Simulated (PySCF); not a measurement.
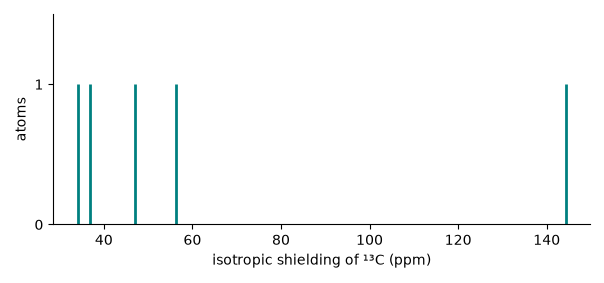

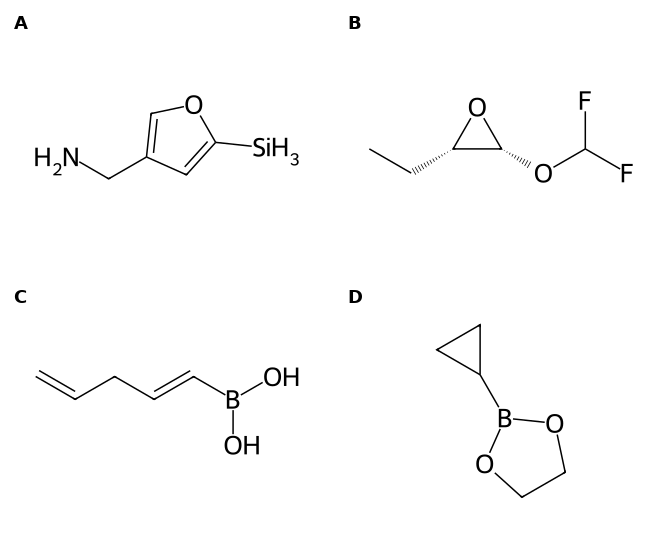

The sticks are computed shieldings of one of the molecules, for one fixed geometry (GFN2-xTB) with near-equal lines merged to their mean. Low shielding means a high chemical shift. Method: GIAO PBE0/pcSseg-1 NMR shielding, non-relativistic, gas phase (PySCF 2.14.0).

### Which molecule gives this pattern?

A, `NCc1coc([SiH3])c1`. Its 5 C atoms give lines at 34.1, 36.9, 47.1, 56.4, 144.3 ppm.

The geometry is semi-empirical. Around B, Si such bond lengths and angles can be off by a tenth of an ångström or more and by several degrees, and values that hang on the shape move with them.

Cost: 4 timed runs behind this (PBE0/pcSseg-1 NMR shielding; inputs of 17 atoms) took 56 to 91 s of wall time each, on one thread of Intel Xeon at 2.5 GHz or Intel Xeon at 2.7 GHz. The hosts were shared, so the times are rough.
